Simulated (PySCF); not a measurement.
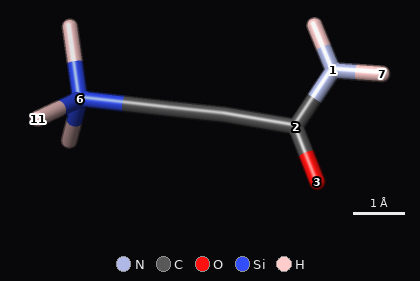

The input geometry (stick view, seen at a tilt; atoms are numbered from 1 in the order of the input).

C3H5NOSi: geometry relaxation

C3H5NOSi, SMILES NC(=O)C#C[SiH3], computed with PBE0-D3(BJ)/def2-SVP geometry optimisation, gas phase (PySCF 2.14.0).

Input
```
{"job": {"xc": "PBE0", "basis": "def2-SVP", "d3": "d3bj", "grid": 1, "shake": 0.01, "kind": "geom"}, "charge": 0, "multiplicity": 1}
N     -2.553600     0.370180     0.427030
C     -1.723510     0.230350    -0.620810
O     -2.085990     0.248410    -1.786500
C     -0.311330     0.043870    -0.206680
C      0.817310    -0.133540     0.057820
Si     2.602940    -0.377530     0.482550
H     -3.541780     0.535760     0.229150
H     -2.243950     0.384060     1.370980
H      3.006130    -1.678520    -0.029160
H      2.712980    -0.356440     1.956370
H      3.358920     0.707570    -0.111490
```

The first line tells a small driver script what to run in PySCF; the rest is the geometry in Å.

Run on 1 CPU thread, shared host.

Run as:
```bash
OMP_NUM_THREADS=1 python <driver script> task.json out
```

What the program printed
```
step   0  E = -536.06445760  max force = 0.110395
step   1  E = -536.07051146  max force = 0.011744
step   2  E = -536.07091288  max force = 0.004716
step   3  E = -536.07112302  max force = 0.005081
step   4  E = -536.07119076  max force = 0.006159
step   5  E = -536.07125081  max force = 0.001168
step   6  E = -536.07127180  max force = 0.000675
step   7  E = -536.07127547  max force = 0.000311
optimisation converged
```

Trajectory as extended XYZ (Å, eV, eV/Å), 8 frames, from step=0 to step=7
```
11
Properties=species:S:1:pos:R:3:forces:R:3 step=0 energy=-14587.05689
N    -2.5536    0.3702    0.4270   -1.2157   0.1819  -0.4486
C    -1.7235    0.2303   -0.6208    0.5176  -0.0691  -0.7511
O    -2.0860    0.2484   -1.7865    0.3850  -0.0312   0.7843
C    -0.3113    0.0439   -0.2067   -5.6767   0.7821  -1.6802
C     0.8173   -0.1335    0.0578    5.4510  -0.7631   1.3454
Si    2.6029   -0.3775    0.4825   -1.1315   0.0190   0.2717
H    -3.5418    0.5358    0.2291    0.3880  -0.0885   0.0661
H    -2.2439    0.3841    1.3710    0.3542  -0.0105   0.7268
H     3.0061   -1.6785   -0.0292    0.3031  -0.5846  -0.2538
H     2.7130   -0.3564    1.9564    0.1250   0.0175   0.2514
H     3.3589    0.7076   -0.1115    0.5000   0.5466  -0.3119
11
Properties=species:S:1:pos:R:3:forces:R:3 step=1 energy=-14587.22162
N    -2.6201    0.3337    0.4222    0.4706   0.0523   0.1689
C    -1.7458    0.1749   -0.6045   -0.1100  -0.0589   0.0407
O    -2.0775    0.0193   -1.7590    0.0043   0.0570  -0.0516
C    -0.3406    0.1561   -0.1954    0.6039  -0.2739   0.1250
C     0.8381   -0.0206    0.0877   -0.5240   0.1899  -0.1243
Si    2.6121   -0.2864    0.4749    0.0750   0.0338   0.0172
H    -3.6004    0.2560    0.2141   -0.3372   0.0253  -0.0126
H    -2.3015    0.4112    1.3812   -0.1080  -0.0209  -0.1610
H     3.0454   -1.6117   -0.0549   -0.0332   0.0150  -0.0080
H     2.8060   -0.2577    1.9532   -0.0108  -0.0028   0.0110
H     3.4250    0.7985   -0.1486   -0.0306  -0.0168  -0.0053
11
Properties=species:S:1:pos:R:3:forces:R:3 step=2 energy=-14587.23254
N    -2.6131    0.3338    0.4205    0.0374  -0.0280   0.0316
C    -1.7468    0.1520   -0.6088   -0.0669   0.1358  -0.0546
O    -2.0797    0.0265   -1.7671   -0.0009  -0.0107   0.0253
C    -0.3391    0.1162   -0.2007    0.0655  -0.2425   0.0197
C     0.8364   -0.0434    0.0851   -0.0835   0.1195  -0.0082
Si    2.6128   -0.2811    0.4793    0.0272   0.0117   0.0101
H    -3.6075    0.3140    0.2296    0.0550   0.0141  -0.0328
H    -2.2883    0.3925    1.3746   -0.0197   0.0014   0.0175
H     3.0583   -1.5993   -0.0550   -0.0039  -0.0018  -0.0032
H     2.8009   -0.2532    1.9589   -0.0040   0.0012  -0.0034
H     3.4066    0.8152   -0.1457   -0.0061  -0.0008  -0.0020
11
Properties=species:S:1:pos:R:3:forces:R:3 step=3 energy=-14587.23826
N    -2.6019    0.3390    0.4267   -0.2445  -0.0212  -0.1801
C    -1.7494    0.1414   -0.6099    0.1288   0.0776   0.0263
O    -2.0903    0.0397   -1.7681   -0.0328   0.0102   0.0437
C    -0.3412    0.0637   -0.2051   -0.2613  -0.1242  -0.0868
C     0.8328   -0.0767    0.0828    0.2326   0.0582   0.0766
Si    2.6136   -0.2771    0.4816   -0.0242  -0.0202  -0.0069
H    -3.5949    0.3714    0.2183    0.1280   0.0007   0.0648
H    -2.2874    0.3715    1.3837    0.0436   0.0104   0.0653
H     3.0796   -1.5874   -0.0535    0.0179  -0.0075   0.0020
H     2.7973   -0.2455    1.9616    0.0034   0.0059  -0.0069
H     3.3825    0.8332   -0.1476    0.0086   0.0100   0.0019
11
Properties=species:S:1:pos:R:3:forces:R:3 step=4 energy=-14587.24011
N    -2.6007    0.3437    0.4238   -0.0623   0.0096   0.1018
C    -1.7494    0.1341   -0.6107   -0.1033  -0.0018  -0.0134
O    -2.1080    0.0575   -1.7650    0.1141   0.0053  -0.0920
C    -0.3429    0.0102   -0.2105   -0.3167  -0.0068  -0.0896
C     0.8323   -0.1113    0.0803    0.2408   0.0186   0.0720
Si    2.6166   -0.2763    0.4825   -0.0341  -0.0373  -0.0186
H    -3.5910    0.4256    0.2240    0.0918  -0.0221  -0.0271
H    -2.2855    0.3571    1.3815    0.0400   0.0195   0.0621
H     3.1109   -1.5774   -0.0505    0.0168  -0.0013   0.0039
H     2.7961   -0.2396    1.9626    0.0044   0.0070  -0.0023
H     3.3621    0.8496   -0.1471    0.0086   0.0092   0.0032
11
Properties=species:S:1:pos:R:3:forces:R:3 step=5 energy=-14587.24174
N    -2.5939    0.3452    0.4284   -0.0278  -0.0098   0.0264
C    -1.7551    0.1318   -0.6165    0.0601  -0.0206   0.0011
O    -2.1016    0.0665   -1.7754   -0.0560   0.0238   0.0280
C    -0.3520   -0.0103   -0.2173   -0.0138   0.0080  -0.0020
C     0.8253   -0.1239    0.0764    0.0597   0.0067   0.0168
Si    2.6101   -0.2779    0.4813   -0.0271  -0.0229  -0.0193
H    -3.5832    0.4422    0.2432   -0.0296  -0.0038  -0.0431
H    -2.2642    0.3567    1.3828    0.0221   0.0097  -0.0162
H     3.1209   -1.5742   -0.0490    0.0039   0.0040   0.0021
H     2.7860   -0.2382    1.9616    0.0044   0.0033   0.0041
H     3.3483    0.8555   -0.1446    0.0042   0.0015   0.0021
11
Properties=species:S:1:pos:R:3:forces:R:3 step=6 energy=-14587.24231
N    -2.5986    0.3440    0.4310   -0.0040  -0.0261  -0.0072
C    -1.7544    0.1344   -0.6105    0.0181   0.0347   0.0135
O    -2.1048    0.0673   -1.7682   -0.0049  -0.0050   0.0012
C    -0.3495    0.0034   -0.2126    0.0267  -0.0242   0.0052
C     0.8288   -0.1146    0.0784   -0.0254   0.0165  -0.0050
Si    2.6130   -0.2806    0.4780   -0.0018  -0.0057  -0.0035
H    -3.5871    0.4247    0.2308   -0.0102   0.0070   0.0112
H    -2.2745    0.3667    1.3871    0.0014   0.0033  -0.0141
H     3.1166   -1.5789   -0.0537   -0.0020   0.0004  -0.0010
H     2.7935   -0.2421    1.9580    0.0012   0.0002   0.0000
H     3.3576    0.8491   -0.1475    0.0010  -0.0010  -0.0003
11
Properties=species:S:1:pos:R:3:forces:R:3 step=7 energy=-14587.24241
N    -2.5987    0.3433    0.4325   -0.0041  -0.0160   0.0011
C    -1.7544    0.1370   -0.6096   -0.0051   0.0014   0.0014
O    -2.1059    0.0698   -1.7670    0.0036   0.0067  -0.0017
C    -0.3496    0.0037   -0.2123    0.0050  -0.0065   0.0010
C     0.8287   -0.1141    0.0780   -0.0074   0.0111  -0.0010
Si    2.6129   -0.2818    0.4762    0.0012  -0.0037  -0.0004
H    -3.5880    0.4252    0.2354    0.0055   0.0045   0.0022
H    -2.2723    0.3668    1.3875    0.0015   0.0052   0.0010
H     3.1147   -1.5806   -0.0558   -0.0014  -0.0012  -0.0014
H     2.7949   -0.2430    1.9561    0.0006  -0.0005  -0.0013
H     3.3583    0.8470   -0.1500    0.0005  -0.0011  -0.0009
```

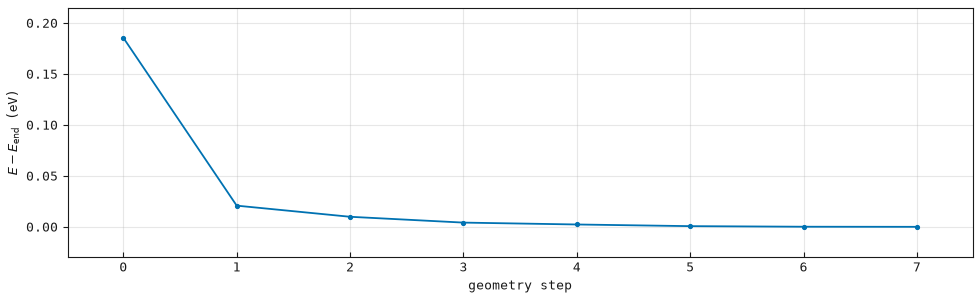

Progress of the relaxation, step by step (steps are counted from 0).

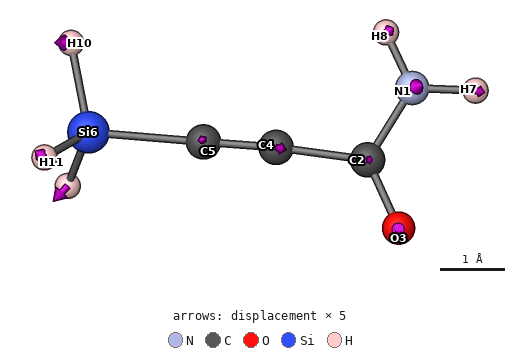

The starting structure with the displacements as pink arrows, magnified 5 times (ball-and-stick view, seen at a tilt). The two geometries are laid on each other by the best rigid fit. After 7 geometry steps the energy has fallen by 0.186 eV. Largest force component: 5.7 eV/Å at the start, 0.016 eV/Å at the end. H9 moves most after the best rigid fit: 0.072 Å. Largest moves by element: H 0.072 Å, N 0.065 Å, O 0.047 Å, C 0.039 Å, Si 0.010 Å. Distances before and after: C4–C5 1.173 → 1.219 Å, Si6–H11 1.450 → 1.491 Å, C2–C4 1.483 → 1.466 Å, N1–H8 0.994 → 1.010 Å. Among the angles that change: H9–Si6–H11 112.4° → 110.0°. (Atoms are counted from 1 in the order of the input.)

Summary

| quantity | value |
| --- | --- |
| outcome | converged |
| total energy | −536.071275 hartree |
| dipole moment | 3.74 D |
| point group | C1 |
| wall time | 36 s |
| peak memory | 0.45 GiB |

Hardware: one thread of Arm Neoverse V1. The machine was shared with other jobs.
